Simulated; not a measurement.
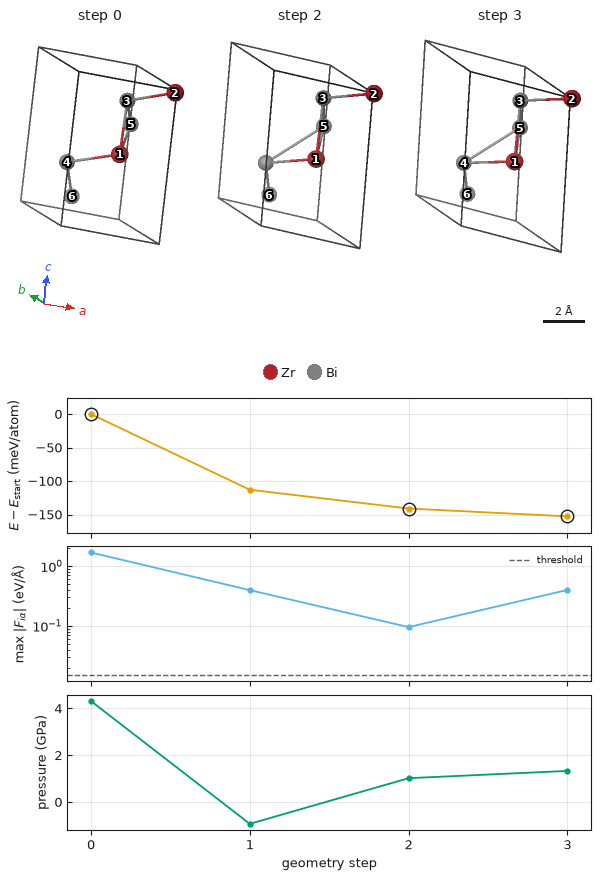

Frames of a relaxation of a crystal of ZrBi₂ (built on the fluorite_225 type) (coarse preliminary run), marked on the history of the run. A ball-and-stick model of the cell of the calculation, reduced to other axes, seen slightly off an axis. Lengths and directions refer to the drawn axes.

These are results of DFT PBE, scalar-relativistic, plane waves, PAW, not measurements.

Input
```yaml
crystal:
  lattice:
    - [-3.5618015717, 0.077917891, -3.492756778]
    - [-3.5933286219, -3.5353070287, 0.1094449412]
    - [-7.3820458068, 3.6212506506, 3.6732815504]
  atoms:
    - { symbol: Zr, position: [0.5255637288, 0.4637787901, 0.4822476176] }
    - { symbol: Zr, position: [0.9896955573, 0.9674303101, 1.0205896884] }
    - { symbol: Bi, position: [0.6121813335, 0.6277658695, 0.1507479321] }
    - { symbol: Bi, position: [0.0864625082, 0.1514369941, 0.6136510803] }
    - { symbol: Bi, position: [0.91373928, 0.8607494311, 0.3574827804] }
    - { symbol: Bi, position: [0.3723575922, 0.4288386051, 0.8752809012] }
basis:
  ecutwfc: 420
kpoints:
  mp_grid: { grid: [6, 6, 6] }
hamiltonian:
  xc: pbe
scf:
  occupations: { method: gaussian, width: 0.1 }
output:
  forces: true
  stress: true
  eigenvalues: true
relax:
  adjacent_minimum: "off"
  f_tol: 0.015
  max_steps: 120
  cell: { stress_tol: 0.15 }
```

Launched with:
```bash
dft run input.yaml --threads 1 --pin off --max-ram 2560MiB --backend cpu --events-out ev --progress --plain --runs-dir out
```

**Describe the path.**

The run was cut off at its time limit before the relaxation converged, so the last structure is only a point on the way. Zr2 moves most relative to the cell: 0.42 Å along [0 −3 1]. Largest moves by element: Zr 0.42 Å, Bi 0.34 Å. The volume changes by +0.2 %, with a 4.989 → 5.179 Å (+3.8 %), b 5.042 → 5.241 Å (+3.9 %), c 8.847 → 8.678 Å (−1.9 %), α 104.7° → 98.6°, β 92.1° → 97.8°, γ 118.9° → 124.1°. Among the contacts that change: Bi4–Bi5 3.866 → 3.409 Å, Zr2–Bi6 3.411 → 2.999 Å, Bi4–Bi6 3.544 → 3.157 Å, Bi3–Bi6 3.849 → 3.478 Å. Among the angles between lasting bonds that change: Zr2–Bi6–Zr2 97.9° → 115.0°, Zr2–Bi6–Zr2 113.3° → 100.1°, Zr2–Bi6–Bi4 138.8° → 127.7°. The space group stays P1 (No. 1). After 3 geometry steps the energy has fallen by 153 meV per atom. Largest force component: 1.7 eV/Å at the start, 0.4 eV/Å at the end. The pressure goes from 4.32 to 1.33 GPa. Cost: 3.3 min on 1 thread of Intel(R) Xeon(R) 6975P-C (Granite Rapids), with other jobs on the host, peak memory 0.98 GiB. From step 0 to 2: Zr2 moves most (0.36 Å), volume +1.0 %, energy −141 meV per atom. From step 2 to 3: Zr2 moves most (0.07 Å), volume −0.7 %, energy −11.8 meV per atom.

| step | E − E(0), meV/atom | largest force component, eV/Å | pressure, GPa | volume, Å³/atom |
| --- | --- | --- | --- | --- |
| 0 | 0.00 | 1.6927 | 4.32 | 30.872 |
| 1 | -112.98 | 0.3975 | -0.93 | 32.428 |
| 2 | -141.00 | 0.0957 | 1.02 | 31.172 |
| 3 | -152.75 | 0.4005 | 1.33 | 30.944 |
